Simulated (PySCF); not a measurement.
# Li···C2H2···CHO: magnetic exchange

Wanted: magnetic exchange for Li···C2H2···CHO.

Computed with PySCF 2.14.0 and routines of our own; the level stands in each step. Atoms count from 0.

## Step 1: The system as given

8 atoms, charge 0, high-spin multiplicity 3; geometry from: GFN2-xTB fragments, placed rigidly.

The system (radical pair across a spacer): Li···C2H2···CHO. The radical centres are 4.52 Å apart, face to face; the spin sites are atom 0 (1 unpaired) and atoms 1, 2, 3 (1 unpaired).

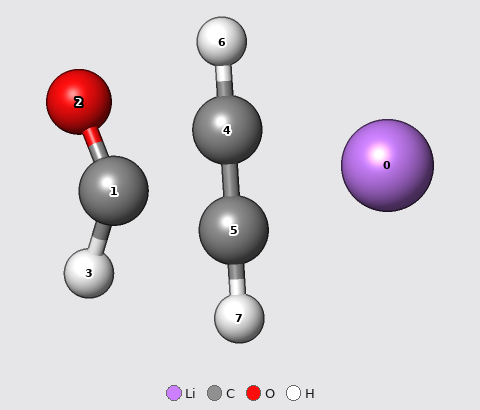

The starting geometry (lithium purple, carbon grey, oxygen red, hydrogen white); sticks join atoms by distance alone.

## Step 2: Magnetic exchange: CASSCF and SC-NEVPT2/def2-SVP (2,2)

What the job is given:

```
{"job": {"kind": "cas", "basis": "def2-SVP", "active": "magnetic", "zfs": true}, "charge": 0, "high_spin_multiplicity": 3, "spin_sites": [[[0], 1], [[1, 2, 3], 1]]}
Li     0.012400     0.126200    -2.990900
C      0.012400     0.126200     1.530400
O     -1.058200    -0.370300     1.530400
H      0.983700    -0.386600     1.530400
C     -0.584500     0.126200    -0.400000
C      0.609300     0.126200    -0.400100
H     -1.634200     0.126100    -0.400100
H      1.659000     0.126100    -0.400000
```

Method: CASSCF and SC-NEVPT2/def2-SVP spin states, gas phase.

Run with:

```console
$ OMP_NUM_THREADS=1 python exch_run.py task.json out
```

The driver reads the jobs from task.json and runs them one after another.

Output:

```text
start orbitals: natural orbitals of the high-spin HF determinant (converged)
active space: 2 electrons in 2 orbitals, 15 closed; orbitals optimised for multiplicities 3 1
macro   0  E = -197.2266793574  dE =  0.000e+00  |g| = 2.544e-02
macro   1  E = -197.2268925849  dE = -2.132e-04  |g| = 1.497e-02
macro   2  E = -197.2269988692  dE = -1.063e-04  |g| = 1.059e-02
macro   3  E = -197.2270335757  dE = -3.471e-05  |g| = 9.124e-03
macro   4  E = -197.2270506150  dE = -1.704e-05  |g| = 2.947e-03
macro   5  E = -197.2270532039  dE = -2.589e-06  |g| = 1.553e-03
macro   6  E = -197.2270536194  dE = -4.155e-07  |g| = 7.164e-04
macro   7  E = -197.2270537542  dE = -1.348e-07  |g| = 3.234e-04
macro   8  E = -197.2270537996  dE = -4.537e-08  |g| = 1.813e-04
CASSCF converged, mean energy = -197.2270537996
2S+1 = 3  root 0  E(CAS) = -197.22693066  E(NEVPT2) = -197.79917291  occupations 1.000 1.000
2S+1 = 1  root 0  E(CAS) = -197.22717694  E(NEVPT2) = -197.79959048  occupations 1.099 0.901
2S+1 = 1  root 1  E(CAS) = -197.03516554  E(NEVPT2) = -197.68922993  occupations 2.000 0.000
2S+1 = 1  root 2  E(CAS) = -196.87677011  E(NEVPT2) = -197.58218025  occupations 2.000 0.000
D(spin-spin) = -0.0169 cm-1, E/D = 0.076
D(spin-orbit) = 0.0001 cm-1, D(total) = -0.0169 cm-1, E/D = 0.078
```

It took 1.3 s on 1 thread of Intel Xeon 6975P-C, shared host; peak memory 0.25 GiB.

Key values:

```csv
quantity,value
J (CASSCF),-27 cm⁻¹
J (NEVPT2),-46 cm⁻¹
low less high spin (NEVPT2),-0.3 kcal/mol
diradical index y0,0.90
zero-field D,-0.017 cm⁻¹
```

Mulliken spin populations of the high-spin state:

```csv
atom,value (e)
Li0,1.01
C1,0.71
O2,0.20
H3,0.07
C4,0.01
C5,0.01
H6,-0.01
H7,0.00
```

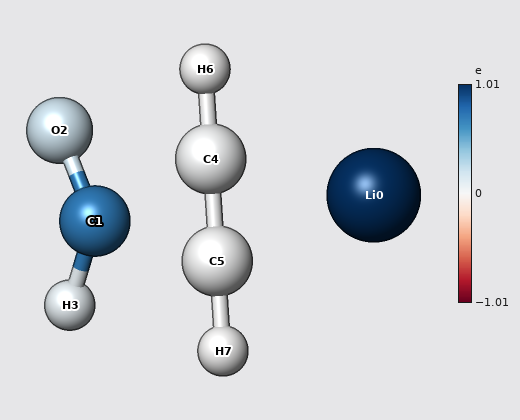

Mulliken spin populations of the high-spin state, as colours on the atoms.

Orbitals, density, ELF and potential are computed afterwards from the orbital file.

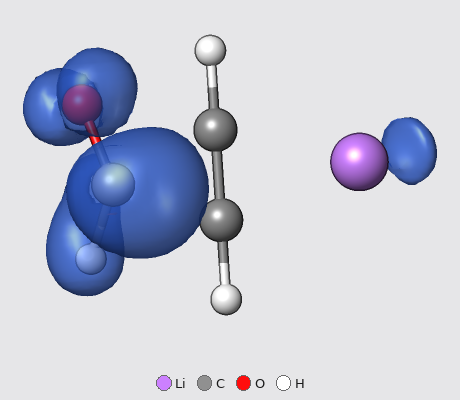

Spin density at ±0.04 e/Å³ (alpha excess blue, beta excess red).

## Step 3: Magnetic exchange: HF/def2-SVP

The job, as its differences from that of step 2:

```diff
@@ -1,2 +1,2 @@
-{"job": {"kind": "cas", "basis": "def2-SVP", "active": "magnetic", "zfs": true}, "charge": 0, "high_spin_multiplicity": 3, "spin_sites": [[[0], 1], [[1, 2, 3], 1]]}
+{"job": {"kind": "bs", "xc": "HF", "basis": "def2-SVP", "rks": true}, "charge": 0, "high_spin_multiplicity": 3, "spin_sites": [[[0], 1], [[1, 2, 3], 1]]}
 Li     0.012400     0.126200    -2.990900
```

Method: HF/def2-SVP high-spin, broken-symmetry and restricted single points, gas phase.

Output:

```text
high-spin state, multiplicity 3
final grid: 71800 points
cycle   1  E = -197.0880153604  dE =  1.019e+00  |g| = 5.079e-01  |ddm| = 2.256e+00
cycle   2  E = -197.1662921500  dE = -7.828e-02  |g| = 3.938e-01  |ddm| = 7.645e-01
cycle   3  E = -197.2264543490  dE = -6.016e-02  |g| = 6.435e-02  |ddm| = 3.727e-01
cycle   4  E = -197.2305239120  dE = -4.070e-03  |g| = 2.693e-02  |ddm| = 1.597e-01
cycle   5  E = -197.2313763874  dE = -8.525e-04  |g| = 1.202e-02  |ddm| = 6.849e-02
cycle   6  E = -197.2316768002  dE = -3.004e-04  |g| = 5.779e-03  |ddm| = 4.563e-02
cycle   7  E = -197.2317757961  dE = -9.900e-05  |g| = 3.136e-03  |ddm| = 2.746e-02
cycle   8  E = -197.2318090069  dE = -3.321e-05  |g| = 1.888e-03  |ddm| = 1.411e-02
cycle   9  E = -197.2318279861  dE = -1.898e-05  |g| = 9.439e-04  |ddm| = 1.269e-02
cycle  10  E = -197.2318330784  dE = -5.092e-06  |g| = 5.211e-04  |ddm| = 6.600e-03
cycle  11  E = -197.2318346066  dE = -1.528e-06  |g| = 3.273e-04  |ddm| = 3.639e-03
cycle  12  E = -197.2318351070  dE = -5.004e-07  |g| = 2.706e-04  |ddm| = 1.508e-03
cycle  13  E = -197.2318355767  dE = -4.697e-07  |g| = 2.248e-04  |ddm| = 1.446e-03
cycle  14  E = -197.2318361124  dE = -5.357e-07  |g| = 1.687e-04  |ddm| = 2.057e-03
cycle  15  E = -197.2318364539  dE = -3.415e-07  |g| = 1.185e-04  |ddm| = 1.993e-03
cycle  16  E = -197.2318365956  dE = -1.417e-07  |g| = 7.424e-05  |ddm| = 1.413e-03
cycle  17  E = -197.2318366439  dE = -4.832e-08  |g| = 4.787e-05  |ddm| = 8.175e-04
cycle  18  E = -197.2318366623  dE = -1.837e-08  |g| = 2.879e-05  |ddm| = 4.903e-04
cycle  19  E = -197.2318366677  dE = -5.365e-09  |g| = 1.682e-05  |ddm| = 2.397e-04
converged SCF energy = -197.2318366677

broken-symmetry state, M_S = 0, start: spins of the second site flipped
final grid: 71800 points
cycle   1  E = -197.2310663715  dE = -4.639e-03  |g| = 2.682e-02  |ddm| = 9.777e-02
cycle   2  E = -197.2316614143  dE = -5.950e-04  |g| = 1.141e-02  |ddm| = 3.357e-02
cycle   3  E = -197.2318240095  dE = -1.626e-04  |g| = 4.089e-03  |ddm| = 2.453e-02
cycle   4  E = -197.2318452850  dE = -2.128e-05  |g| = 2.889e-03  |ddm| = 6.418e-03
cycle   5  E = -197.2318637577  dE = -1.847e-05  |g| = 1.727e-03  |ddm| = 6.966e-03
cycle   6  E = -197.2318749087  dE = -1.115e-05  |g| = 1.371e-03  |ddm| = 5.026e-03
cycle   7  E = -197.2318873688  dE = -1.246e-05  |g| = 9.676e-04  |ddm| = 7.672e-03
cycle   8  E = -197.2318931053  dE = -5.736e-06  |g| = 7.908e-04  |ddm| = 4.968e-03
cycle   9  E = -197.2318976830  dE = -4.578e-06  |g| = 6.291e-04  |ddm| = 4.968e-03
cycle  10  E = -197.2319016857  dE = -4.003e-06  |g| = 4.671e-04  |ddm| = 5.662e-03
cycle  11  E = -197.2319051544  dE = -3.469e-06  |g| = 2.378e-04  |ddm| = 8.236e-03
cycle  12  E = -197.2319057599  dE = -6.056e-07  |g| = 1.412e-04  |ddm| = 3.169e-03
cycle  13  E = -197.2319059053  dE = -1.454e-07  |g| = 8.306e-05  |ddm| = 1.478e-03
cycle  14  E = -197.2319059343  dE = -2.900e-08  |g| = 4.838e-05  |ddm| = 6.144e-04
cycle  15  E = -197.2319059437  dE = -9.370e-09  |g| = 2.323e-05  |ddm| = 2.992e-04
converged SCF energy = -197.2319059437

<S^2> high spin = 2.0130, broken symmetry = 1.0126
E(HS) - E(BS) = 15.20 cm-1
J_noodleman = -15.20 cm-1
J_unprojected = -7.60 cm-1
J_yamaguchi = -15.20 cm-1

restricted closed-shell singlet
final grid: 71800 points
cycle   1  E = -196.6228124417  dE =  4.136e-01  |g| = 9.785e-01  |ddm| = 2.629e+00
cycle   2  E = -196.6205741260  dE =  2.238e-03  |g| = 1.317e+00  |ddm| = 2.770e+00
cycle   3  E = -197.0554907037  dE = -4.349e-01  |g| = 4.475e-01  |ddm| = 1.345e+00
cycle   4  E = -197.1268114656  dE = -7.132e-02  |g| = 1.506e-01  |ddm| = 6.745e-01
cycle   5  E = -197.1411234550  dE = -1.431e-02  |g| = 3.942e-02  |ddm| = 4.084e-01
cycle   6  E = -197.1432395431  dE = -2.116e-03  |g| = 4.019e-02  |ddm| = 2.415e-01
cycle   7  E = -197.1438958137  dE = -6.563e-04  |g| = 3.032e-02  |ddm| = 9.589e-02
cycle   8  E = -197.1444421956  dE = -5.464e-04  |g| = 1.507e-02  |ddm| = 8.944e-02
cycle   9  E = -197.1447422172  dE = -3.000e-04  |g| = 4.658e-03  |ddm| = 1.011e-01
cycle  10  E = -197.1448102547  dE = -6.804e-05  |g| = 2.504e-03  |ddm| = 4.677e-02
cycle  11  E = -197.1448296099  dE = -1.936e-05  |g| = 1.434e-03  |ddm| = 2.441e-02
cycle  12  E = -197.1448372019  dE = -7.592e-06  |g| = 6.881e-04  |ddm| = 1.920e-02
cycle  13  E = -197.1448388742  dE = -1.672e-06  |g| = 2.528e-04  |ddm| = 1.019e-02
cycle  14  E = -197.1448390589  dE = -1.847e-07  |g| = 9.192e-05  |ddm| = 3.211e-03
cycle  15  E = -197.1448390782  dE = -1.931e-08  |g| = 4.195e-05  |ddm| = 9.297e-04
cycle  16  E = -197.1448390802  dE = -2.001e-09  |g| = 2.405e-05  |ddm| = 2.318e-04
converged SCF energy = -197.1448390802
```

Wall time 0.9 s (1 thread of Intel Xeon 6975P-C, shared host); peak memory 0.22 GiB.

From this job:

```csv
quantity,value
J (Yamaguchi),-15 cm⁻¹
"low less high spin, projected",-0.1 kcal/mol
closed shell less high spin (no spin gap: the broken-symmetry state lies far lower),54.6 kcal/mol
```

[end of part 1 of 2]
